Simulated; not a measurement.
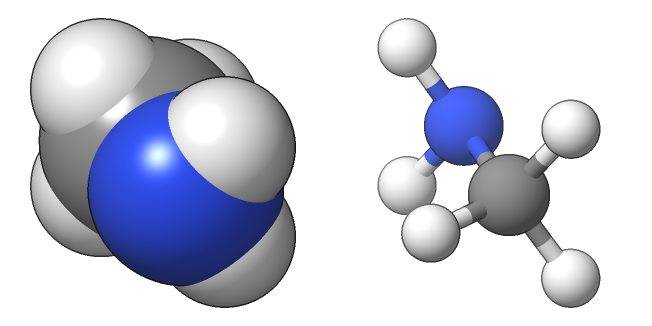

The same structure drawn twice, from different directions. Colours: hydrogen white, nitrogen blue, carbon grey.

The geometry was computed by an optimisation with PBE0-D4/def2-TZVP.

> What is the molecular formula?

CH₅N, 7 atoms: 1 carbon, 5 hydrogen and 1 nitrogen.

> What is the point group of this geometry?

Cs.

> How many sets of symmetry-equivalent atoms are there?

5: 2 H, 1 N, 1 C, 2 H, 1 H.

> Count the bonded pairs by element.

3 C–H, 2 N–H, 1 C–N. Sticks follow a distance rule.

More results for the same structure follow; atom numbers are the same in all pictures, views and colours differ.

## Geometry

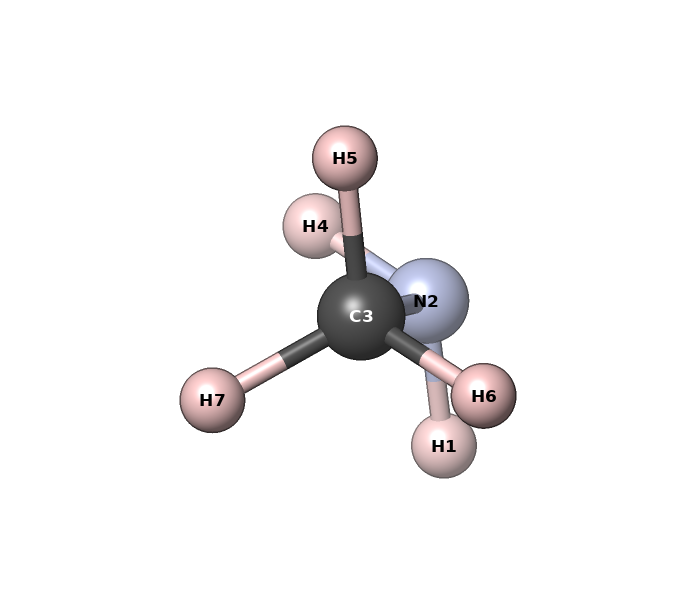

N2 lies behind C3. The molecule seen a little off the C3–N2 bond, C3 in front. Distant atoms are faded towards the background colour.

> What is the torsion angle H5–C3–N2–H1? The sign is positive where the front bond must turn clockwise to cover the back bond.

179°, antiperiplanar (anti).

## Electronic properties

Method: RKS PBE0-D4/def2-TZVP.

Predict the main results.

- dipole moment: 1.35 D
- harmonic zero-point energy: 168.5 kJ/mol
- dispersion correction: −4.4 kJ/mol

## Charges

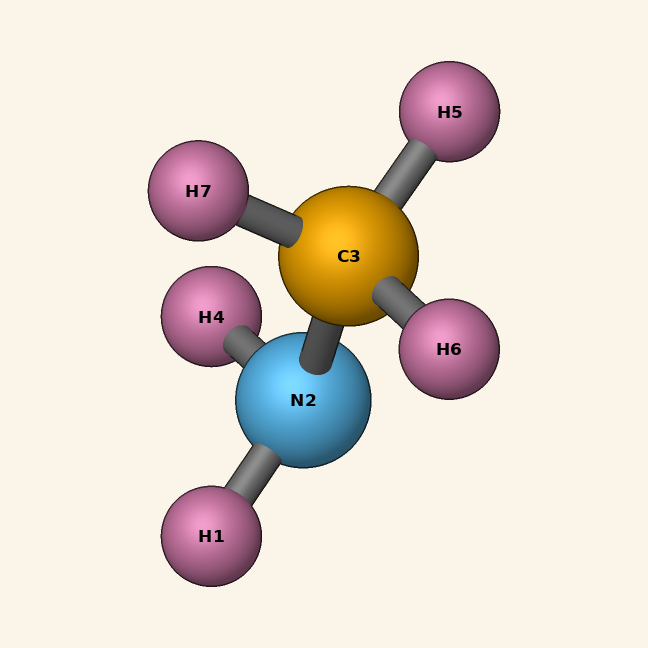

The questions are on Mulliken charges. Properties computed with RKS PBE0-D4/def2-TZVP.

> Which atom carries the highest charge (most positive or least negative)?

H1, H4 (0.22 e).

> And the lowest?

N2 (−0.52 e).

List the Mulliken charges.

```json
{"atom": "H1", "value (e)": "0.22"}
{"atom": "N2", "value (e)": "−0.52"}
{"atom": "C3", "value (e)": "−0.27"}
{"atom": "H4", "value (e)": "0.22"}
{"atom": "H5", "value (e)": "0.12"}
{"atom": "H6", "value (e)": "0.12"}
{"atom": "H7", "value (e)": "0.10"}
```

## Vibrations

Harmonic vibrations computed with RKS PBE0-D4/def2-TZVP at a stationary point of the same level.

> How many vibrational modes are there, and where do they lie?

15 modes: 306, 833, 975, 1090, 1169, 1347, 1452, 1490, 1512, 1664, 2986, 3081, 3120, 3532, 3612 cm⁻¹.

Mulliken values depend strongly on the basis set and can even reverse the polarity of a bond.

Wall time of the runs with 7 atoms in the input: PBE0-D4/def2-TZVP relaxation, 5.5 s; PBE0-D4/def2-TZVP vibrational analysis, 28 s. They ran on 4 threads of Intel Xeon at 2.5 GHz. Launch command: `dft run in.yaml --threads 4 --pin off --events-out ev --progress --plain --max-ram 9574MiB`. The times give a sense of scale, and aren't a controlled comparison. The hosts were shared, and the program was a development build.
